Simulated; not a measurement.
# Ta₂CF₂ MXene monolayer from above and from the side

Ta₂CF₂ MXene monolayer; a = 3.182 Å in the plane. Cell and atoms were relaxed with PBE with D3(BJ) dispersion.

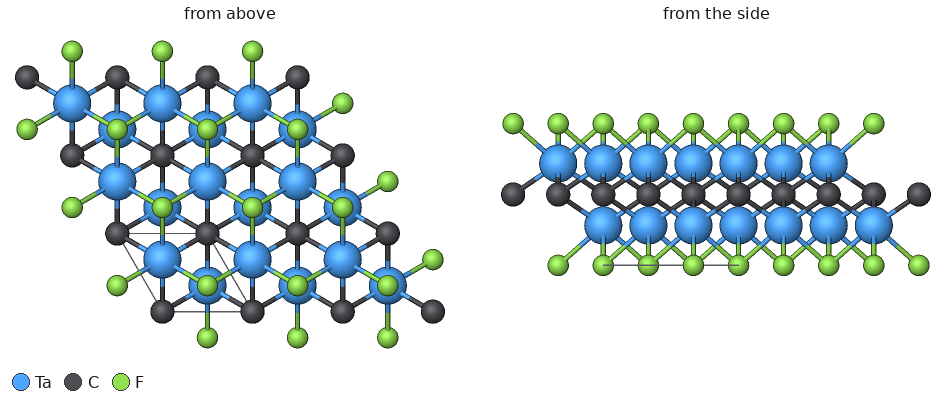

From bottom to top the planes hold F, Ta, C, Ta, F, and the layer measures 5.00 Å from the lowest to the highest nuclei. Around each Ta lie three C and three F, at the corners of a distorted octahedron, 2.14–2.31 Å away. Seen from above, the upper and lower neighbours of Ta show at different places, turned by about 60°, which tells the octahedron from a prism.

Run time: 49 s on 2 threads of Intel Xeon Platinum 8559C (Emerald Rapids), shared host (cell relaxation, PBE-D3(BJ), Ta2CF2, 5 atoms, k-mesh 12×12×1, cutoff 420 eV).
